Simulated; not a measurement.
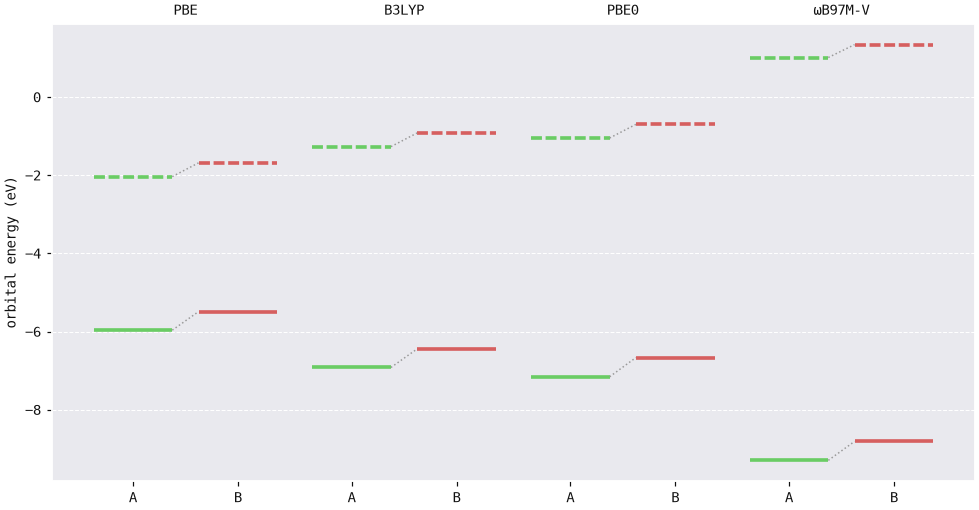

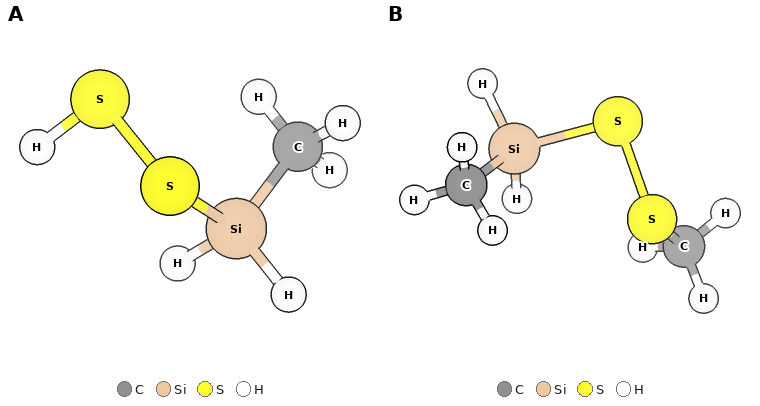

One change: A, CH₆S₂Si (SMILES C[SiH2]SS), becomes B, C₂H₈S₂Si (SMILES C[SiH2]SSC). H on S is replaced by CH₃. HOMO (solid) and LUMO (dashed) computed in def2-TZVPP at PBE0-D4/def2-TZVP geometries, both minima by their frequencies, gas phase. Empty levels above zero depend strongly on the basis.

Question: What does the change do to HOMO and LUMO?

Answer: PBE: the HOMO rises by 0.47 eV, the LUMO rises by 0.35 eV, and the separation goes from 3.93 to 3.81 eV. B3LYP: the HOMO rises by 0.48 eV, the LUMO rises by 0.35 eV, and the separation goes from 5.65 to 5.53 eV. PBE0: the HOMO rises by 0.49 eV, the LUMO rises by 0.35 eV, and the separation goes from 6.11 to 5.97 eV. ωB97M-V: the HOMO rises by 0.48 eV, the LUMO rises by 0.33 eV, and the separation goes from 10.31 to 10.15 eV.

Question: Do the functionals agree on the effect?

Answer: They agree on the direction for both levels; the HOMO shift lies between 0.47 and 0.49 eV and the LUMO shift between 0.33 and 0.35 eV, while the separations themselves differ by up to 6.4 eV between functionals.

Note: one conformer of each flexible molecule.
